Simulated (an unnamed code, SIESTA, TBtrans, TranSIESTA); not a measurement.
# Transport through Pb chain with one Ti atom in line (relaxed at zero bias, lead layers held), part 5 of 6

Aim: how much does the transmission of Pb chain with one Ti atom in line (relaxed at zero bias, lead layers held) hang on the level of theory, and what does each level cost? The current runs along the third cell vector; the first and last atoms are layers of the leads.

SIESTA 5.4.2, the unnamed code, TranSIESTA 5.4.2 and TBtrans 5.4.2; PBE, numerical atomic orbitals (DZP), PseudoDojo norm-conserving files converted to PSML; other levels are named step by step (the session's first sound run).

So far, transmission at the Fermi level: step 3 (the same cell by plane waves, PBE) 2.53; step 8 (transmission at zero bias, case basis TZP) 2.58; step 9 (T(E) at 0 V, case basis DZ) 2.97; step 10 (T(E) at 0 V, case two zetas on s and p semicore shells) 2.58; step 11 (transmission at zero bias, case basis TZP, energy shift 0.002 Ry) 2.56.

### Step 13. The electrode run with other settings

This step: PBE, numerical atomic orbitals (DZP), PseudoDojo norm-conserving files converted to PSML; periodic bulk run (SIESTA 5.4.2).

System of this step: principal layer of the lead. The cell holds 3 atoms: 3 Pb. Cell: a = 9.000 Å, b = 9.000 Å, c = 9.570 Å, α = 90.0°, β = 90.0°, γ = 90.0°. Vacuum lies along a and b. The structure's axis is c.

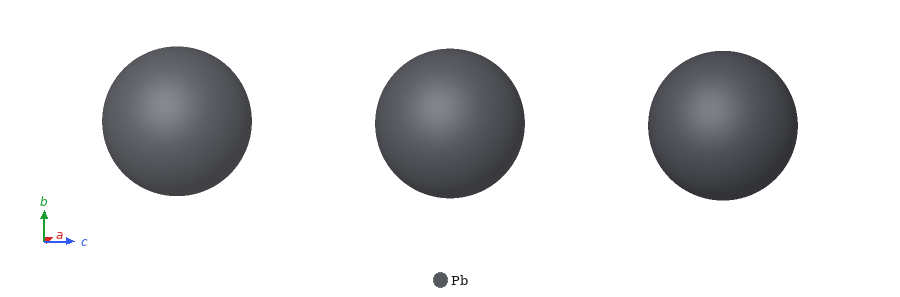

The cell of this step (lead dark grey).

Input file ELEC.fdf:

```
SystemLabel ELEC
NumberOfAtoms 3
NumberOfSpecies 2
%block ChemicalSpeciesLabel
  1 82 Pb
  2 22 Ti
%endblock ChemicalSpeciesLabel
LatticeConstant 1.0 Ang
%block LatticeVectors
  9.000000 0.000000 0.000000
  0.000000 9.000000 0.000000
  0.000000 0.000000 9.570000
%endblock LatticeVectors
AtomicCoordinatesFormat Ang
%block AtomicCoordinatesAndAtomicSpecies
  4.500000 4.500000 1.450000 1
  4.500000 4.500000 4.350000 1
  4.500000 4.500000 7.250000 1
%endblock AtomicCoordinatesAndAtomicSpecies
XC.Functional GGA
XC.Authors PBE
PAO.BasisSize DZP
PAO.EnergyShift 0.01 Ry
PAO.SplitNorm 0.15
Mesh.Cutoff 300 Ry
ElectronicTemperature 300 K
Spin non-polarized
MaxSCFIterations 60
SCF.MustConverge true
SCF.DM.Tolerance 0.0001
SCF.H.Tolerance 0.001 eV
SCF.Mixer.Method Pulay
SCF.Mixer.Weight 0.1
SCF.Mixer.History 10
WriteMullikenPop 1
%block kgrid.MonkhorstPack
  1 0 0 0.0
  0 1 0 0.0
  0 0 36 0.0
%endblock kgrid.MonkhorstPack
Diag.ParallelOverK true
TS.HS.Save true
TS.DE.Save true
```

The run is started by

```sh
$ OMP_NUM_THREADS=1 mpirun -n 4 siesta ELEC.fdf > dzp.v0.lead.out
```

Output:

```text
[set-up: chosen lines alone; mixer, timer, moment and ruler lines and repeats of a warning are left out throughout]
                           *  WELCOME TO SIESTA  *
reinit: Reading from file ELEC.fdf
reinit: System Label: ELEC
Semicore shell(s) with 10 electrons included in the valence for Pb
Semicore shell(s) with  8 electrons included in the valence for Ti
%block PAO.Basis                 # Define Basis set
# WARNING: This information might be incomplete!
Pb                    4                    # Species label, number of l-shells
 n=6   0   2                         # n, l, Nzeta
   5.458      3.944
   1.000      1.000
 n=6   1   2                         # n, l, Nzeta
   7.641      5.652
   1.000      1.000
 n=5   2   1                         # n, l, Nzeta
   3.677
   1.000
 n=6   2   1                         # n, l, Nzeta
   7.641
   1.000
Ti                    5                    # Species label, number of l-shells
 n=3   0   1                         # n, l, Nzeta
   2.839
   1.000
 n=4   0   2                         # n, l, Nzeta
   7.610      5.692
   1.000      1.000
 n=3   1   1                         # n, l, Nzeta
   3.183
   1.000
 n=4   1   1                         # n, l, Nzeta
   7.610
   1.000
 n=3   2   2                         # n, l, Nzeta
   5.233      3.462
   1.000      1.000
%endblock PAO.Basis
siesta: System type = chain
initatomlists: Number of atoms, orbitals, and projectors:      3    54    54
redata: Spin configuration                          = none
redata: Mesh Cutoff                                 =   300.0000 Ry
redata: Max. number of SCF Iter                     =       60
Total number of electrons:    42.000000
siesta: k-grid: Number of k-points = 19
Attempting to read DM from file... Failed...
InitMesh: MESH = 96 x 96 x 100 = 921600
InitMesh: Mesh cutoff (required, used) =   300.000   301.771 Ry
[...]
iscf     Eharris(eV)        E_KS(eV)     FreeEng(eV)     dDmax    Ef(eV) dHmax(eV)
   scf:    1    -5740.112616    -5736.993950    -5736.993954  0.706756 -3.169774  4.063591
   scf:    2    -5738.026184    -5737.595807    -5737.595833  0.113872 -3.250169  2.966599
   scf:    3    -5737.906254    -5737.815461    -5737.815618  0.109027 -3.363515  1.822597
   scf:    4    -5737.979990    -5737.913317    -5737.913459  0.058743 -3.634399  0.168099
   scf:    5    -5737.916636    -5737.915458    -5737.915623  0.007344 -3.639293  0.121282
   scf:    6    -5737.916140    -5737.916341    -5737.916530  0.004444 -3.624805  0.046073
   scf:    7    -5737.916397    -5737.916369    -5737.916557  0.000202 -3.624061  0.042299
   scf:    8    -5737.916864    -5737.916757    -5737.916931  0.003412 -3.615136  0.001207
   scf:    9    -5737.916757    -5737.916757    -5737.916931  0.000030 -3.615289  0.000558
SCF Convergence by DM+H criterion
max |DM_out - DM_in|         :     0.0000303735
max |H_out - H_in|      (eV) :     0.0005575786
SCF cycle converged after 9 iterations
[...]
siesta: E_KS(eV) =            -5737.9168
[...]
Max    0.066019    constrained
[...]
siesta: Final energy (eV):
siesta:  Band Struct. =    -704.229221
siesta:       Kinetic =    2817.267883
siesta:       Hartree =    3414.931999
siesta:         Edftu =       0.000000
siesta:       Eso     =       0.000000
siesta:    Ext. field =       0.000000
siesta:         Exch. =   -1526.009724
siesta:         Corr. =    -101.794735
siesta:     Bulk bias =       0.000000
siesta:   Exch.-corr. =   -1627.804459
siesta:  Ion-electron =   -9429.829732
siesta:       Ion-ion =    -912.482448
siesta:       Ekinion =       0.000000
siesta: D3 dispersion =       0.000000
siesta:         Total =   -5737.916757
siesta:         Fermi =      -3.615289
siesta: Atomic forces (eV/Ang):
siesta:      1   -0.000000   -0.000000    0.065026
siesta:      2   -0.000000   -0.000000   -0.000056
siesta:      3    0.000000    0.000000   -0.066019
siesta: ----------------------------------------
siesta:    Tot    0.000000   -0.000000   -0.001049
[...]
WARNING: BASIS_ENTHALPY and BASIS_HARRIS_ENTHALPY files are deprecated. They will be removed in future releases.
[...]
Mulliken Atomic Populations:
Atom #   charge [q] valence [e]  Species
     1     0.038464   13.961536  Pb
     2    -0.076934   14.076934  Pb
     3     0.038470   13.961530  Pb
--------------------
 Total     0.000000
[...]
Job completed
Job completed
```

The run finished. A setting was moved off its sound value on purpose, so it serves as a test and not as the result.

The fault put into the input: an electrode period that doesn't match its atoms (period = 9.57).

The electrode cell no longer repeats the junction's end layers, so its self-energy belongs to another crystal; the period must be that of the atoms.

### Step 14. Self-consistent junction, 0 V, case period 9.57 Å

This step: PBE, numerical atomic orbitals (DZP), PseudoDojo norm-conserving files converted to PSML; open system by non-equilibrium Green functions (TranSIESTA 5.4.2).

System of this step: Pb chain with one Ti atom in line as built, then relaxed. The cell holds 11 atoms: 10 Pb and 1 Ti. Its edges and angles: a = 9.000 Å, b = 9.000 Å, c = 31.158 Å, α = 90.0°, β = 90.0°, γ = 90.0°. Regions: left electrode layer, 3 atoms (3 Pb); scattering region, 5 atoms (4 Pb and 1 Ti); right electrode layer, 3 atoms (3 Pb). Vacuum lies along a and b. The structure's axis is c.

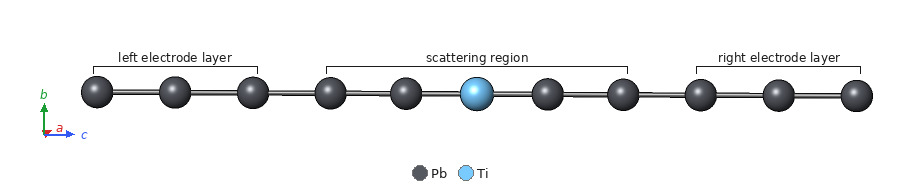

The cell of this step (lead dark grey, titanium blue).

Changed here: period 9.57 Å.

Input file DEV.fdf:

```
SystemLabel DEV
NumberOfAtoms 11
NumberOfSpecies 2
%block ChemicalSpeciesLabel
  1 82 Pb
  2 22 Ti
%endblock ChemicalSpeciesLabel
LatticeConstant 1.0 Ang
%block LatticeVectors
  9.000000 0.000000 0.000000
  0.000000 9.000000 0.000000
  0.000000 0.000000 31.157800
%endblock LatticeVectors
AtomicCoordinatesFormat Ang
%block AtomicCoordinatesAndAtomicSpecies
  4.500000 4.500000 1.450000 1
  4.500000 4.500000 4.350000 1
  4.500000 4.500000 7.250000 1
  4.500000 4.500000 10.133469 1
  4.500000 4.500000 12.945964 1
  4.500000 4.500000 15.578900 2
  4.500000 4.500000 18.211836 1
  4.500000 4.500000 21.024331 1
  4.500000 4.500000 23.907800 1
  4.500000 4.500000 26.807800 1
  4.500000 4.500000 29.707800 1
%endblock AtomicCoordinatesAndAtomicSpecies
XC.Functional GGA
XC.Authors PBE
PAO.BasisSize DZP
PAO.EnergyShift 0.01 Ry
PAO.SplitNorm 0.15
Mesh.Cutoff 300 Ry
ElectronicTemperature 300 K
Spin non-polarized
MaxSCFIterations 60
SCF.MustConverge true
SCF.DM.Tolerance 0.002
SCF.H.Tolerance 0.03 eV
TS.SCF.DM.Tolerance 0.0001
TS.SCF.H.Tolerance 2.205e-04 Ry
SCF.Mixer.Method Pulay
SCF.Mixer.Weight 0.1
SCF.Mixer.History 10
WriteMullikenPop 1
%block kgrid.MonkhorstPack
  1 0 0 0.0
  0 1 0 0.0
  0 0 5 0.0
%endblock kgrid.MonkhorstPack
%block TS.Elecs
  Left
  Right
%endblock TS.Elecs
%block TS.Elec.Left
  HS ELEC.TSHS
  DM-init bulk
  chemical-potential Left
  semi-inf-direction -A3
  electrode-position 1
  bulk true
  Eta 0.0001 eV
  Out-of-core true
  tbt.Out-of-core false
%endblock TS.Elec.Left
%block TS.Elec.Right
  HS ELEC.TSHS
  DM-init bulk
  chemical-potential Right
  semi-inf-direction +A3
  electrode-position end -1
  bulk true
  Eta 0.0001 eV
  Out-of-core true
  tbt.Out-of-core false
%endblock TS.Elec.Right
%block TS.ChemPots
  Left
  Right
%endblock TS.ChemPots
%block TS.ChemPot.Left
  mu V/2
  contour.eq
    begin
      C-Left
      T-Left
    end
%endblock TS.ChemPot.Left
%block TS.Contour.C-Left
  part circle
  from -80.0 eV + V/2 to -10 kT + V/2
  points 40
  method g-legendre
%endblock TS.Contour.C-Left
%block TS.Contour.T-Left
  part tail
  from prev to inf
  points 10
  method g-fermi
%endblock TS.Contour.T-Left
%block TS.ChemPot.Right
  mu -V/2
  contour.eq
    begin
      C-Right
      T-Right
    end
%endblock TS.ChemPot.Right
%block TS.Contour.C-Right
  part circle
  from -80.0 eV - V/2 to -10 kT - V/2
  points 40
  method g-legendre
%endblock TS.Contour.C-Right
%block TS.Contour.T-Right
  part tail
  from prev to inf
  points 10
  method g-fermi
%endblock TS.Contour.T-Right
TS.Elecs.Neglect.Principal true
TS.Contours.Eq.Pole 2.5 eV
%block TS.Contours.nEq
  neq
%endblock TS.Contours.nEq
%block TS.Contour.nEq.neq
  part line
  from -|V|/2 - 5 kT to |V|/2 + 5 kT
  delta 0.02 eV
  method mid-rule
%endblock TS.Contour.nEq.neq
SaveElectrostaticPotential true
DM.UseSaveDM true
SolutionMethod transiesta
TS.Voltage 0 eV
TS.SCF.dQ.Converge false
TS.Contours.nEq.Eta 0.005 eV
```

The run is started by

```sh
$ OMP_NUM_THREADS=1 mpirun -n 4 siesta DEV.fdf > dzp.v0.scf0.out
```

Output:

```text
[set-up: chosen lines alone; mixer, timer, moment and ruler lines and repeats of a warning are left out throughout]
                           *  WELCOME TO SIESTA  *
reinit: Reading from file DEV.fdf
reinit: System Label: DEV
Semicore shell(s) with 10 electrons included in the valence for Pb
Semicore shell(s) with  8 electrons included in the valence for Ti
# WARNING: This information might be incomplete!
siesta: System type = chain
initatomlists: Number of atoms, orbitals, and projectors:     11   199   198
redata: Spin configuration                          = none
redata: Mesh Cutoff                                 =   300.0000 Ry
redata: Max. number of SCF Iter                     =       60
Total number of electrons:   152.000000
siesta: k-grid: Number of k-points = 3
ts: Voltage                                         =    0.0000 Volts
ts: Electronic temperature                          =  300.000000 K
ts: Solution method                                 =    BTD
ts:           >> Electrodes <<
ts: >> Left
ts:   Semi-infinite direction for electrode         = negative wrt. E3
ts:   Chemical shift                                =    0.000000 eV
ts:   Electronic temperature                        =  300.000000 K
ts:   Bulk H, S in electrode region                 =    T
ts: >> Right
ts:   Semi-infinite direction for electrode         = positive wrt. E3
ts:   Chemical shift                                =    0.000000 eV
ts:   Electronic temperature                        =  300.000000 K
ts:   Bulk H, S in electrode region                 =    T
ts:            >> Residual contour <<
ts:    Number of poles                              =   16
ts:          >> Equilibrium contour <<
 Left principal cell is perfect!
 Right principal cell is perfect!
Attempting to read DM, EDM from TSDE file... Failed...
Attempting to read DM from file... Failed...
transiesta: Initialization run using siesta
InitMesh: MESH = 96 x 96 x 360 = 3317760
InitMesh: Mesh cutoff (required, used) =   300.000   314.456 Ry
[...]
iscf     Eharris(eV)        E_KS(eV)     FreeEng(eV)     dDmax    Ef(eV) dHmax(eV)
   scf:    1   -20710.009828   -20724.838444   -20724.878931  1.680362 -3.162673 27.267787
   scf:    2   -19911.532653   -20491.956821   -20492.064152  1.574479 -3.921188119.829322
   scf:    3   -20653.362972   -20731.477939   -20731.508864  1.574482 -3.200267 19.719872
   scf:    4   -20731.662332   -20731.601365   -20731.632251  0.022082 -3.275836 19.471404
   scf:    5   -20737.548904   -20734.887227   -20734.921403  0.089998 -3.480018 12.763452
   scf:    6   -20711.678224   -20731.209102   -20731.312638  0.491862 -3.921046 19.243180
   scf:    7   -20731.049563   -20736.688247   -20736.723159  0.491187 -3.857429  6.385645
   scf:    8   -20736.880041   -20736.795251   -20736.830913  0.015942 -3.842569  6.207661
   scf:    9   -20736.929063   -20736.865957   -20736.903894  0.019134 -3.856497  5.776978
   scf:   10   -20732.277838   -20736.266255   -20736.352744  0.333612 -3.880777  8.175698
   scf:   11   -20736.022046   -20737.270168   -20737.321388  0.269802 -3.838149  3.329232
   scf:   12   -20737.234946   -20737.253020   -20737.303933  0.002192 -3.839972  3.480833
[... 47 further cycles ...]
ts-scf:   42   -24049.653507   -24049.662734   -24049.662734  0.002747 -3.850475  0.003812
ts-q:         D        E1        C1        E2        C2         dQ
ts-q:    68.404    41.740     0.623    41.740     0.623  0.206E+01
ts-scf:   43   -24049.663348   -24049.662987   -24049.662987  0.001245 -3.850475  0.006128
ts-q:    68.404    41.740     0.623    41.740     0.623  0.206E+01
ts-scf:   44   -24049.662779   -24049.662852   -24049.662852  0.007148 -3.850475  0.007336
ts-q:    68.405    41.740     0.623    41.740     0.623  0.206E+01
ts-scf:   45   -24049.671326   -24049.666523   -24049.666523  0.016975 -3.850475  0.033066
ts-q:    68.403    41.740     0.623    41.740     0.623  0.206E+01
ts-scf:   46   -24049.651652   -24049.660093   -24049.660093  0.002158 -3.850475  0.014173
ts-q:    68.403    41.740     0.623    41.740     0.623  0.206E+01
ts-scf:   47   -24049.664049   -24049.661808   -24049.661808  0.001812 -3.850475  0.001347
ts-q:    68.403    41.740     0.623    41.740     0.623  0.206E+01
ts-scf:   48   -24049.659214   -24049.660682   -24049.660682  0.000859 -3.850475  0.009461
ts-q:    68.404    41.740     0.623    41.740     0.623  0.206E+01
ts-scf:   49   -24049.666036   -24049.663009   -24049.663009  0.000696 -3.850475  0.007534
ts-q:    68.403    41.740     0.623    41.740     0.623  0.206E+01
ts-scf:   50   -24049.656815   -24049.660324   -24049.660324  0.001145 -3.850475  0.012018
ts-q:    68.403    41.740     0.623    41.740     0.623  0.206E+01
ts-scf:   51   -24049.663418   -24049.661670   -24049.661670  0.000462 -3.850475  0.002258
ts-q:    68.403    41.740     0.623    41.740     0.623  0.206E+01
ts-scf:   52   -24049.663192   -24049.662331   -24049.662331  0.000377 -3.850475  0.002601
ts-q:    68.403    41.740     0.623    41.740     0.623  0.206E+01
ts-scf:   53   -24049.661499   -24049.661970   -24049.661970  0.000088 -3.850475  0.000038
SCF Convergence by DM+H criterion
max |DM_out - DM_in|         :     0.0000881665
max |H_out - H_in|      (eV) :     0.0000383610
     Q(TS) - Q(dev)          :     2.0561989632
SCF cycle converged after 53 iterations
[...]
siesta: E_KS(eV) =           -20752.5918
[...]
Max    2.032415    constrained
[...]
Max    2.032415    constrained
[...]
transiesta: Charge distribution, target =    152.00000
Total charge                  [Q]  :    154.05620
Device                        [D]  :     68.40335
Left                          [E1] :    41.73966
Left                 / device [C1] :     0.62344
Right                         [E2] :    41.73966
Right                / device [C2] :     0.62343
Other                         [O]  :      0.92666
Excess charge                [dQ]  :  2.05620E+00
[...]
siesta: Final energy (eV):
siesta:  Band Struct. =   -2706.265248
siesta:       Kinetic =   10048.537175
siesta:       Hartree =   13122.839550
siesta:         Edftu =       0.000000
siesta:       Eso     =       0.000000
siesta:    Ext. field =       0.000000
siesta:         Exch. =   -5325.532660
siesta:         Corr. =    -358.404792
siesta:     Bulk bias =       0.000000
siesta:   Exch.-corr. =   -5683.937452
siesta:  Ion-electron =  -35634.579439
siesta:       Ion-ion =   -2605.451671
siesta:       Ekinion =       0.000000
siesta: D3 dispersion =       0.000000
siesta:         Total =  -20752.591837
ts:         E-dN  =       0.000000
ts:     Band Stru =   -1330.737527
ts:       Kinetic =    4411.247216
ts:      Ion-elec =  -33294.359613
ts:         Total =  -24049.661970
siesta:         Fermi =      -3.850475
siesta: Atomic forces (eV/Ang):
siesta:      1   -0.000000   -0.000000    0.238590
siesta:      2    0.000000    0.000000    0.299515
siesta:      3   -0.000000   -0.000000    1.102793
siesta:      4    0.000000    0.000000   -2.032415
siesta:      5   -0.000000    0.000000    0.101435
siesta:      6    0.000000    0.000000    0.000002
siesta:      7   -0.000000    0.000000   -0.101438
siesta:      8    0.000000    0.000000    2.032406
siesta:      9    0.000000    0.000000   -1.102809
siesta:     10    0.000000    0.000000   -0.299468
siesta:     11    0.000000   -0.000000   -0.238611
siesta: ----------------------------------------
siesta:    Tot    0.000000    0.000000   -0.000000
[...]
WARNING: BASIS_ENTHALPY and BASIS_HARRIS_ENTHALPY files are deprecated. They will be removed in future releases.
[...]
Mulliken Atomic Populations:
Atom #   charge [q] valence [e]  Species
     1    -0.295098   14.295098  Pb
     2    -0.073505   14.073505  Pb
     3    -0.146105   14.146105  Pb
     4    -0.210005   14.210005  Pb
     5    -0.216870   14.216870  Pb
     6    -0.173036   12.173036  Ti
     7    -0.216870   14.216870  Pb
     8    -0.210003   14.210003  Pb
     9    -0.146110   14.146110  Pb
    10    -0.073505   14.073505  Pb
    11    -0.295092   14.295092  Pb
--------------------
 Total    -2.056199
[...]
dhscf: Vacuum level (max, mean) =   -0.518759   -1.212699 eV
[...]
Job completed
Job completed
```

The run finished; it serves as a test, and its numbers are not taken as the result.

Side by side:

```
                            quantity  this run  sound run  difference
excess charge of the open region (e)      2.06   -0.00876        2.07
```

One result that differs is the excess charge of the open region, 2.06 e against -0.00876 e.

(Part 5 of 6 ends here.)

[Logs are printed without paths, hosts, clocks, repeated set-up lines and the standing remarks that a program may print on its own settings, such as how far it seeks lower states.]

[Hosts, paths, dates, database ids (printed as entryN), source tags and the programs' standing remarks are cut or masked in the printed files.]

[The hand estimate by Mott's formula is printed only where it lies within 25 % of the full integral.]
